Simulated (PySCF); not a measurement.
CH4GeOS

```xyz
8

O     0.8912   -1.7547    0.0198
C     1.1562   -0.5917   -0.0940
Ge   -0.2776    0.8214   -0.0406
S    -2.1548   -0.2403    0.3487
H     2.2010   -0.2621   -0.2342
H    -0.3081    1.5902   -1.3454
H     0.0269    1.8575    1.0199
H    -1.5258   -1.4109    0.3013
```

Geometry: GFN2-xTB.

Theory: PBE0/def2-SVPD, SCF density, gas phase (PySCF 2.14.0).

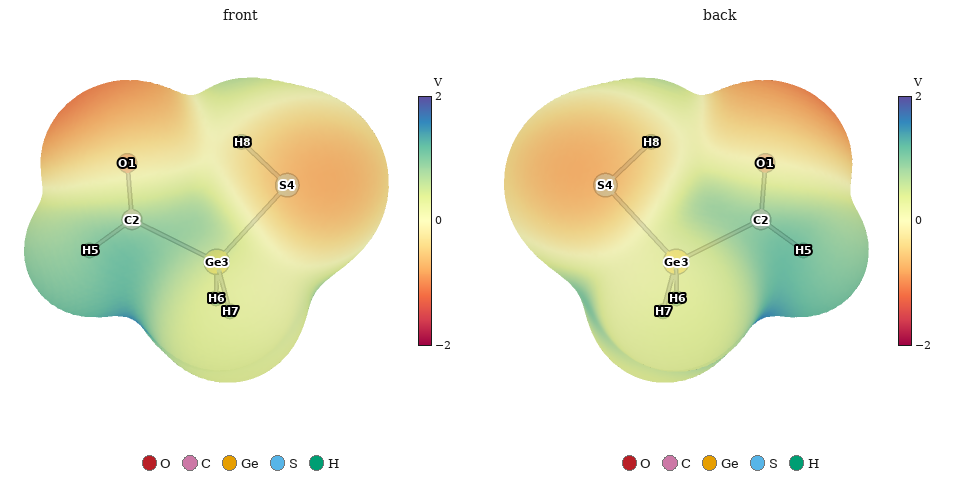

Figure 1. The electrostatic potential painted on the density surface at 0.001 e/bohr³, seen from the front and from behind; the colour scale runs from red (negative) to blue (positive).

Which sites attract a positive test charge, and which a negative one?

A positive charge is drawn to the negative regions and a negative charge to the positive ones. The most negative region (about −1.0 V, or −23 kcal/mol for a unit charge) lies over O1, the most positive (about +1.5 V, or +35 kcal/mol for a unit charge) over Ge3. O1 is a likely acceptor of a hydrogen bond.

How polar is the molecule by this calculation?

Its dipole moment is 2.50 D.

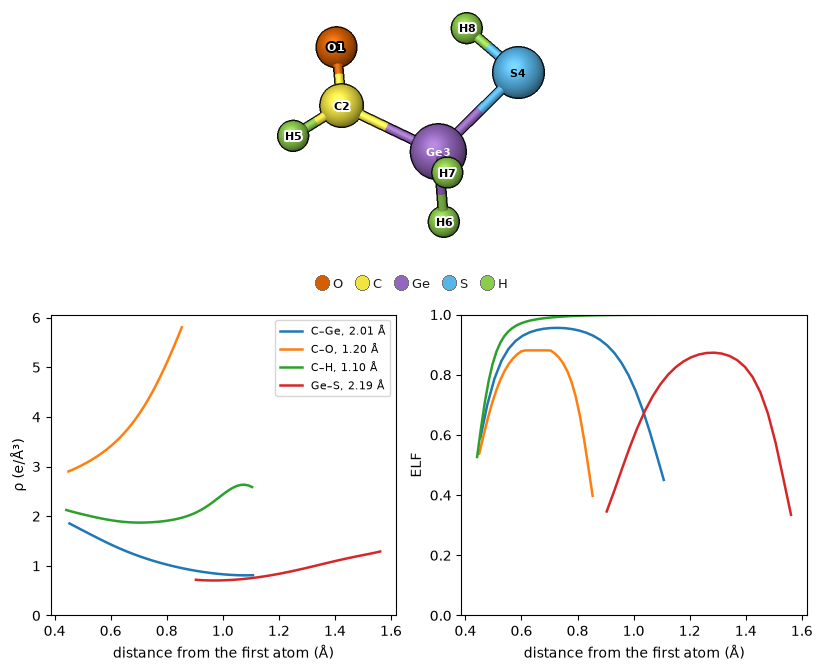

Figure 2. Total electron density and electron localisation function along straight lines between neighbouring atoms. The curves leave out the atomic cores. The structure is drawn too.

Compare the contacts.

C–Ge (2.01 Å): ρ at the midpoint is about 0.83 e/Å³; the ELF peaks at about 0.95 in the valence shell of C, 0.7 Å from its nucleus, and is about 0.75 at the midpoint.
C–O (1.20 Å): ρ is about 3.4 e/Å³ halfway; the ELF peaks at about 0.90 between the atoms: a short, multiple covalent bond.
C–H (1.10 Å): ρ at the midpoint is about 2 e/Å³; the ELF climbs to about 1 towards the hydrogen, as it does in any bond to H (an ordinary covalent bond to hydrogen).
Ge–S (2.19 Å): ρ at the midpoint is about 0.75 e/Å³; the ELF peaks at about 0.85 in the valence shell of S, 0.9 Å from its nucleus, and is about 0.75 at the midpoint.

Time and hardware: the TDDFT PBE0/def2-SVPD run behind this (8 atoms in its input) needed 13 s on one thread of Arm Neoverse V1, with a peak memory of 0.63 GiB. The host was shared, so the time is rough.
